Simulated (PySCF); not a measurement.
## Run report: NaI (charge +1), single-point calculation

The run: single-point calculation of NaI (Sodium Iodide), charge +1, multiplicity 2. Method and program: SVWN5/def2-TZVP, UKS, core potentials def2-svp (PySCF 2.14.0).

The geometry is that of the parent species in another charge or spin state. The geometry comes from this level: GFN2-xTB.

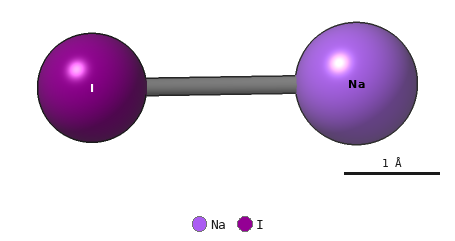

Figure 1. The structure as given in the input (ball-and-stick view, seen on its broad side). Sticks mark near contacts. Bond lengths as drawn: I–Na 2.80 Å.

Input file (input.py):
```python
from pyscf import gto, dft

mol = gto.Mole()
mol.atom = 'Na 0.000000 0.000000 0.000000; I 0.000000 0.000000 2.803120'
mol.ecp = {'I': 'def2-svp'}
mol.charge = 1
mol.max_memory = 1860
mol.spin = 1
mol.verbose = 3
mol.basis = 'def2-tzvp'
mol.build()

calc0 = dft.UKS(mol)
calc0.xc = 'svwn'
calc0.grids.level = 5
calc0.conv_tol = 1e-10
calc0.kernel()
if not calc0.converged:
    calc0 = calc0.newton().run(calc0.mo_coeff, calc0.mo_occ)

etot = calc0.e_tot
print('E = %.10f Eh' % etot)
```

Run on 1 thread of Arm Neoverse V2, 24 GiB of memory available, shared host.

Launch command:
```bash
OMP_NUM_THREADS=1 python input.py
```

The program's output:
```
WARN: HOMO -1.08576759850634 >= LUMO -1.08576759850634

WARN: HOMO -0.43683545186826 >= LUMO -0.436016186068849

WARN: HOMO -0.436481507620917 >= LUMO -0.436333941508181

WARN: HOMO -0.436894640294228 >= LUMO -0.436569127389262

WARN: HOMO -0.436737529248057 >= LUMO -0.436680909479063

WARN: HOMO -0.437090970610844 >= LUMO -0.436289169734901

WARN: HOMO -0.436742992054592 >= LUMO -0.436367112704066

WARN: HOMO -0.437134480109133 >= LUMO -0.436364512537007

WARN: HOMO -0.412145240025581 >= LUMO -0.427986203140678

WARN: HOMO -0.426944502305048 >= LUMO -0.430620668168572

WARN: HOMO -0.429616063663151 >= LUMO -0.431100062128279

WARN: HOMO -0.437017812158222 >= LUMO -0.436502792314811

WARN: HOMO -0.421117126399331 >= LUMO -0.429551785730397

WARN: HOMO -0.424957595170753 >= LUMO -0.430333314297271

SCF not converged.
SCF energy = -458.503183101178 after 50 cycles  <S^2> = 0.75204675  2S+1 = 2.0020457

WARN: HOMO -0.4338280146905017 > LUMO -0.4396729613234826 was found in the canonicalized orbitals.

converged SCF energy = -458.511570993475  <S^2> = 0.75115912  2S+1 = 2.0011588
E = -458.5115709935 Eh
```

Results in brief:

| quantity | value |
| --- | --- |
| outcome | converged |
| total energy | −458.511571 hartree |
| basis functions | 82 |
| ⟨S²⟩ | 0.751 |
| wall time | 30 s |
| peak memory | 0.27 GiB |

Notes:

Further notes kept with the run: dipole of an ion depends on the origin; occupied level above an empty one.
